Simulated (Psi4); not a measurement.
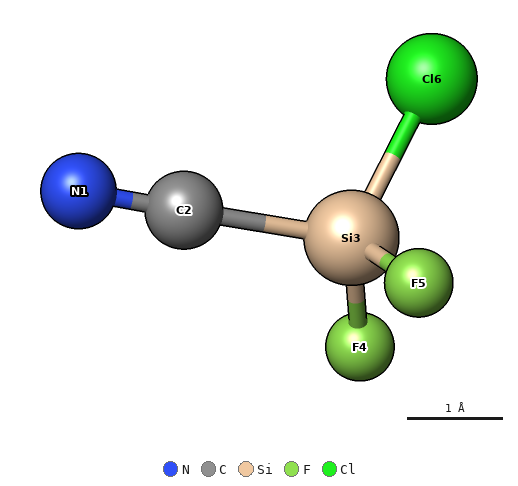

The structure as given in the input (ball-and-stick view, seen at a tilt; atoms are numbered from 1 in the order of the input). Bond lengths as drawn: Cl–Si 2.00 Å, C–N 1.15 Å, C–Si 1.83 Å and F–Si 1.57 Å.

Geometry relaxation of CClF₂NSi (part 1 of 4)

The run: geometry relaxation of CClF₂NSi, SMILES N#C[Si](F)(F)Cl. Method and program: PBE0/def2-TZVPD, RKS (Psi4 1.11).

The geometry comes from this level: PBE0-D4/def2-TZVP.

Log:
```
Psi4 1.11 release

gradient() will perform analytic gradient computation.

   => Loading Basis Set <=

    Name: DEF2-TZVPD
    Role: ORBITAL
    Keyword: BASIS

         ---------------------------------------------------------
                                   SCF
                              RKS Reference
                        1 Threads,   1525 MiB Core
         ---------------------------------------------------------

  ==> Geometry <==

    Molecular point group: c1
    Full point group: C1

    Geometry (in Angstrom), charge = 0, multiplicity = 1:

       Center              X                  Y                   Z               Mass
    ------------   -----------------  -----------------  -----------------  -----------------
         N            2.220341114848    -1.380763807680     1.072165668021    14.003074004430
         C            1.325041114848    -0.897863807680     0.534765668021    12.000000000000
         SI          -0.099458885152    -0.111863807680    -0.295534331979    27.976926534650
         F           -1.192958885152    -1.208863807680    -0.532934331979    18.998403162730
         F            0.382541114848     0.430636192320    -1.684234331979    18.998403162730
         CL          -0.823958885152     1.373336192320     0.828165668021    34.968852682000

  Running in c1 symmetry.

  Rotational constants: A =      0.09481  B =      0.06313  C =      0.05244 [cm^-1]
  Rotational constants: A =   2842.36767  B =   1892.49651  C =   1572.24087 [MHz]
  Nuclear repulsion =  351.977762816507550

  Charge       = 0
  Multiplicity = 1
  Electrons    = 62
  Nalpha       = 31
  Nbeta        = 31

  ==> Algorithm <==

  SCF Algorithm Type is DF.
  DIIS enabled.
  MOM disabled.
  Fractional occupation disabled.
  Guess Type is SAD.
  Energy threshold   = 1.00e-08
  Density threshold  = 1.00e-08
  Integral threshold = 1.00e-12

  ==> Primary Basis <==

  Basis Set: DEF2-TZVPD
    Blend: DEF2-TZVPD
    Number of shells: 85
    Number of basis functions: 243
    Number of Cartesian functions: 279
    Spherical Harmonics?: true
    Max angular momentum: 3

  ==> DFT Potential <==

   => LibXC <=

    Version 7.1.2

   => Composite Functional: PBE0 <=

    PBE0 Hyb-GGA Exchange-Correlation Functional

    Deriv               =              1
    GGA                 =           TRUE
    Meta                =          FALSE

    Exchange Hybrid     =           TRUE
    MP2 Hybrid          =          FALSE

   => Exchange Functionals <=

    0.7500   Perdew, Burke & Ernzerhof

   => Exact (HF) Exchange <=

    0.2500               HF

   => Correlation Functionals <=

    1.0000   Perdew, Burke & Ernzerhof

   => LibXC Density Thresholds  <==

    XC_HYB_GGA_XC_PBEH:  1.00E-15

   => Molecular Quadrature <=

    Radial Scheme          =       TREUTLER
    Pruning Scheme         =           NONE
    Nuclear Scheme         =       TREUTLER

    Blocking Scheme        =         OCTREE
    BS radius alpha        =              1
    Pruning alpha          =              1
    Radial Points          =             75
    Spherical Points       =            302
    Total Points           =         131098
    Total Blocks           =           1066
    Max Points             =            256
    Max Functions          =            228
    Weights Tolerance      =       1.00E-15

   => Loading Basis Set <=

    Name: (DEF2-TZVPD AUX)
    Role: JKFIT
    Keyword: DF_BASIS_SCF

  ==> Integral Setup <==

  DFHelper Memory: AOs need 0.250 GiB; user supplied 0.451 GiB.
  SCF_SUBTYPE=INCORE selected. In-core MEM_DF algorithm will be used.
  Using in-core AOs.

  ==> MemDFJK: Density-Fitted J/K Matrices <==

    J tasked:                   Yes
    K tasked:                   Yes
    wK tasked:                   No
    Memory [MiB]:               461
    Algorithm:                 Core
    Schwarz Cutoff:           1E-12
    Mask sparsity (%):       4.9654
    Fitting Condition:        1E-10

   => Auxiliary Basis Set <=

  Basis Set: (DEF2-TZVPD AUX)
    Blend: DEF2-UNIVERSAL-JKFIT
    Number of shells: 176
    Number of basis functions: 562
    Number of Cartesian functions: 678
    Spherical Harmonics?: true
    Max angular momentum: 4

  Cached 100.0% of DFT collocation blocks in 0.667 [GiB].

  Minimum eigenvalue in the overlap matrix is 8.4693149574E-05.
  Reciprocal condition number of the overlap matrix is 9.1303064375E-06.
    Using symmetric orthogonalization.

  ==> Pre-Iterations <==

  SCF Guess: Superposition of Atomic Densities via on-the-fly atomic UHF (no occupation information).

   -------------------------
    Irrep   Nso     Nmo
   -------------------------
     A        243     243
   -------------------------
    Total     243     243
   -------------------------

  ==> Iterations <==

                           Total Energy        Delta E     RMS |[F,P]|

   @DF-RKS iter SAD: -1041.34310667308773   -1.04134e+03   0.00000e+00
   @DF-RKS iter   1: -1041.80526652894787   -4.62160e-01   3.09336e-03 ADIIS/DIIS
   @DF-RKS iter   2: -1041.63662838521191    1.68638e-01   4.02357e-03 ADIIS/DIIS
   @DF-RKS iter   3: -1041.95108280777208   -3.14454e-01   1.34285e-03 ADIIS/DIIS
   @DF-RKS iter   4: -1041.99445726454337   -4.33745e-02   3.80081e-04 ADIIS/DIIS
   @DF-RKS iter   5: -1041.99736821768465   -2.91095e-03   9.04886e-05 DIIS
   @DF-RKS iter   6: -1041.99754099734059   -1.72780e-04   2.10783e-05 DIIS
   @DF-RKS iter   7: -1041.99755111631634   -1.01190e-05   3.85500e-06 DIIS
   @DF-RKS iter   8: -1041.99755148330291   -3.66987e-07   1.04248e-06 DIIS
   @DF-RKS iter   9: -1041.99755150912756   -2.58246e-08   2.11434e-07 DIIS
   @DF-RKS iter  10: -1041.99755151027239   -1.14483e-09   6.03654e-08 DIIS
   @DF-RKS iter  11: -1041.99755151038175   -1.09367e-10   6.37878e-09 DIIS
  Energy and wave function converged.

  ==> Post-Iterations <==

   Electrons on quadrature grid:
      Ntotal   =   62.0000188392 ; deviation = 1.884e-05

    Orbital Energies [Eh]
    ---------------------

    Doubly Occupied:

       1A   -101.752032     2A    -66.393523     3A    -24.819413
       4A    -24.819375     5A    -14.429816     6A    -10.281079
       7A     -9.579630     8A     -7.311355     9A     -7.306426
      10A     -7.306397    11A     -5.463325    12A     -3.798504
      13A     -3.798369    14A     -3.797372    15A     -1.290496
      16A     -1.271444    17A     -0.969678    18A     -0.907205
      19A     -0.662383    20A     -0.580624    21A     -0.567372
      22A     -0.541157    23A     -0.508900    24A     -0.505038
      25A     -0.491763    26A     -0.466075    27A     -0.415758
      28A     -0.407604    29A     -0.403526    30A     -0.393527
      31A     -0.387394

    Virtual:

      32A     -0.053631    33A     -0.051600    34A     -0.009959
      35A      0.026939    36A      0.037757    37A      0.042665
      38A      0.048227    39A      0.062821    40A      0.072241
      41A      0.076789    42A      0.084484    43A      0.089799
      44A      0.110575    45A      0.113030    46A      0.120558
      47A      0.138917    48A      0.150461    49A      0.150696
      50A      0.166477    51A      0.166785    52A      0.177357
      53A      0.180683    54A      0.195943    55A      0.203221
      56A      0.224036    57A      0.224622    58A      0.231042
      59A      0.236532    60A      0.245283    61A      0.256015
      62A      0.271491    63A      0.291226    64A      0.302329
      65A      0.302907    66A      0.322054    67A      0.333993
      68A      0.338761    69A      0.350360    70A      0.366175
      71A      0.380594    72A      0.393683    73A      0.395499
      74A      0.419605    75A      0.436302    76A      0.459063
      77A      0.476408    78A      0.479316    79A      0.495987
      80A      0.509411    81A      0.511468    82A      0.528146
      83A      0.539928    84A      0.559691    85A      0.564410
      86A      0.574297    87A      0.588198    88A      0.598226
      89A      0.616067    90A      0.616122    91A      0.640183
      92A      0.640254    93A      0.656535    94A      0.659521
      95A      0.678059    96A      0.684414    97A      0.707805
      98A      0.730749    99A      0.733431   100A      0.738720
     101A      0.744112   102A      0.768536   103A      0.789407
     104A      0.789904   105A      0.805966   106A      0.821826
     107A      0.882643   108A      0.884208   109A      0.888924
     110A      0.960997   111A      0.968258   112A      1.002791
     113A      1.021233   114A      1.044646   115A      1.063351
     116A      1.078645   117A      1.102739   118A      1.104335
     119A      1.126781   120A      1.155215   121A      1.167112
     122A      1.206869   123A      1.261946   124A      1.276420
     125A      1.316756   126A      1.331999   127A      1.367601
     128A      1.413509   129A      1.421989   130A      1.433718
     131A      1.459758   132A      1.479980   133A      1.482904
     134A      1.550511   135A      1.566440   136A      1.576021
     137A      1.664707   138A      1.730919   139A      1.734158
     140A      1.791622   141A      1.833153   142A      1.889600
     143A      1.917884   144A      1.925368   145A      1.944453
     146A      1.956943   147A      1.982639   148A      1.983502
     149A      2.006654   150A      2.051969   151A      2.060882
     152A      2.084056   153A      2.127227   154A      2.220593
     155A      2.231882   156A      2.277884   157A      2.302503
     158A      2.308774   159A      2.378802   160A      2.418093
     161A      2.430649   162A      2.460829   163A      2.482133
     164A      2.515699   165A      2.532187   166A      2.574513
     167A      2.585962   168A      2.594638   169A      2.596066
     170A      2.663743   171A      2.664679   172A      2.671989
     173A      2.730534   174A      2.785311   175A      2.884216
     176A      2.950450   177A      2.957698   178A      3.035451
     179A      3.116444   180A      3.136293   181A      3.178687
     182A      3.223085   183A      3.387725   184A      3.422534
     185A      3.426615   186A      3.481306   187A      3.541674
     188A      3.549319   189A      3.565296   190A      3.659324
     191A      3.849479   192A      3.932493   193A      3.945464
     194A      3.945789   195A      4.220108   196A      4.257984
     197A      4.472629   198A      4.524478   199A      4.531373
     200A      4.716500   201A      4.719450   202A      5.056859
     203A      5.057281   204A      5.524233   205A      5.536093
     206A      5.539206   207A      5.852072   208A      6.409603
     209A      6.449797   210A      6.583884   211A      6.823987
     212A      6.829612   213A      6.835728   214A      6.840793
     215A      6.850230   216A      6.866044   217A      6.877385
     218A      6.925032   219A      6.958703   220A      6.964029
     221A      6.982333   222A      7.031243   223A      7.202173
     224A      7.389688   225A      8.453543   226A      8.467193
     227A      8.476748   228A      8.496870   229A      8.620503
     230A      8.630734   231A      8.630792   232A      8.671933
     233A      8.783730   234A      8.941892   235A     10.908922
     236A     10.911813   237A     11.187281   238A     12.398477
     239A     23.000609   240A     25.442855   241A     32.425966
     242A     57.221629   243A     57.459943

    Final Occupation by Irrep:
              A
    DOCC [    31 ]
    NA   [    31 ]
    NB   [    31 ]

  @DF-RKS Final Energy: -1041.99755151038175

   => Energetics <=

    Nuclear Repulsion Energy =            351.9777628165075498
    One-Electron Energy =               -2140.6943903039536963
    Two-Electron Energy =                 808.7279343928815933
    DFT Exchange-Correlation Energy =     -62.0088584158170448
    Empirical Dispersion Energy =           0.0000000000000000
    VV10 Nonlocal Energy =                  0.0000000000000000
    Total Energy =                      -1041.9975515103817543

Computation Completed

Properties will be evaluated at   0.000000,   0.000000,   0.000000 [a0]

Properties computed using the SCF density matrix

 Multipole Moments:

 ------------------------------------------------------------------------------------
     Multipole            Electronic (a.u.)      Nuclear  (a.u.)        Total (a.u.)
 ------------------------------------------------------------------------------------

 L = 1.  Multiply by 2.5417464519 to convert [e a0] to [Debye]
 Dipole X            :         -2.1448106            1.5101730           -0.6346376
 Dipole Y            :          1.0321061           -0.5214814            0.5106247
 Dipole Z            :         -1.4657911            1.3238881           -0.1419030
 Magnitude           :                                                    0.8268246

 ------------------------------------------------------------------------------------

	total time  =         18 seconds =       0.30 minutes

         ------------------------------------------------------------
                                   SCF GRAD
         ------------------------------------------------------------

  ==> Geometry <==

    Molecular point group: c1
    Full point group: C1

    Geometry (in Angstrom), charge = 0, multiplicity = 1:

       Center              X                  Y                   Z               Mass
    ------------   -----------------  -----------------  -----------------  -----------------
         N            2.220341114848    -1.380763807680     1.072165668021    14.003074004430
         C            1.325041114848    -0.897863807680     0.534765668021    12.000000000000
         SI          -0.099458885152    -0.111863807680    -0.295534331979    27.976926534650
         F           -1.192958885152    -1.208863807680    -0.532934331979    18.998403162730
         F            0.382541114848     0.430636192320    -1.684234331979    18.998403162730
         CL          -0.823958885152     1.373336192320     0.828165668021    34.968852682000

  Nuclear repulsion =  351.977762816507550

  ==> Basis Set <==

  Basis Set: DEF2-TZVPD
    Blend: DEF2-TZVPD
    Number of shells: 85
    Number of basis functions: 243
    Number of Cartesian functions: 279
    Spherical Harmonics?: true
    Max angular momentum: 3

  ==> DFJKGrad: Density-Fitted SCF Gradients <==

    Gradient:                    1
    J tasked:                  Yes
    K tasked:                  Yes
    wK tasked:                  No
    Integrals threads:           1
    Memory [MiB]:             1144
    Schwarz Cutoff:          1E-12
    Fitting Condition:       1E-10

   => Auxiliary Basis Set <=

  Basis Set: (DEF2-TZVPD AUX)
    Blend: DEF2-UNIVERSAL-JKFIT
    Number of shells: 176
    Number of basis functions: 562
    Number of Cartesian functions: 678
    Spherical Harmonics?: true
    Max angular momentum: 4

   => Molecular Quadrature <=

    Radial Scheme          =       TREUTLER
    Pruning Scheme         =           NONE
    Nuclear Scheme         =       TREUTLER

    Blocking Scheme        =         OCTREE
    BS radius alpha        =              1
    Pruning alpha          =              1
    Radial Points          =             75
    Spherical Points       =            302
    Total Points           =         131098
    Total Blocks           =           1066
    Max Points             =            256
    Max Functions          =            228
    Weights Tolerance      =       1.00E-15

  -Total Gradient:
     Atom            X                  Y                   Z
    ------   -----------------  -----------------  -----------------
       1       -0.000120293880     0.000075312342    -0.000062538423
       2       -0.000207057923     0.000159115055    -0.000038710997
       3       -0.000139156766     0.000076082144    -0.000263871919
       4        0.000048713836     0.000260365325    -0.000012561787
       5       -0.000233725066    -0.000033363761     0.000245134770
       6        0.000320663964    -0.000444826670    -0.000187952477

	total time  =         10 seconds =       0.17 minutes

    			-----------------------------------------

    			 OPTKING 3.0: for geometry optimizations

    			        with contributions from

    			-----------------------------------------

	                            ===> Fragment 1 <==

	 Z (Atomic Numbers)          Masses                          Geom
	       7.000000            14.003074          4.19583661 -2.60926544  2.02609947
	       6.000000            12.000000          2.50396481 -1.69671669  1.01056065
	      14.000000            27.976927         -0.18795005 -0.21139196 -0.55847895
	       9.000000            18.998403         -2.25436557 -2.28442152 -1.00709993
	       9.000000            18.998403          0.72289794  0.81378446 -3.18274162
	      17.000000            34.968853         -1.55705663  2.59522928  1.56500630

	 - Coordinate -           - BOHR/RAD -       - ANG/DEG -
	 R(1,2)           =         2.174050           1.150458
	 R(2,3)           =         3.451736           1.826580
	 R(3,4)           =         2.961214           1.567007
	 R(3,5)           =         2.960977           1.566882
	 R(3,6)           =         3.776343           1.998355
	 L(1,2,3)         =         3.125100         179.055066
	 l(1,2,3)         =         3.141593         180.000000
	 B(2,3,4)         =         1.887923         108.170023
	 B(2,3,5)         =         1.888049         108.177248
	 B(2,3,6)         =         1.925110         110.300680
	 B(4,3,5)         =         1.899455         108.830783
	 B(4,3,6)         =         1.931024         110.639505
	 B(5,3,6)         =         1.931115         110.644751
```

Run time: the Psi4 run behind this (6 atoms in its input) took 77 s of wall time on one thread of Intel Xeon Platinum 8259CL (Skylake/Cascade Lake). Launch command: `psi4 calc.in calc.out -n 1`. The host was shared, so the time is rough.
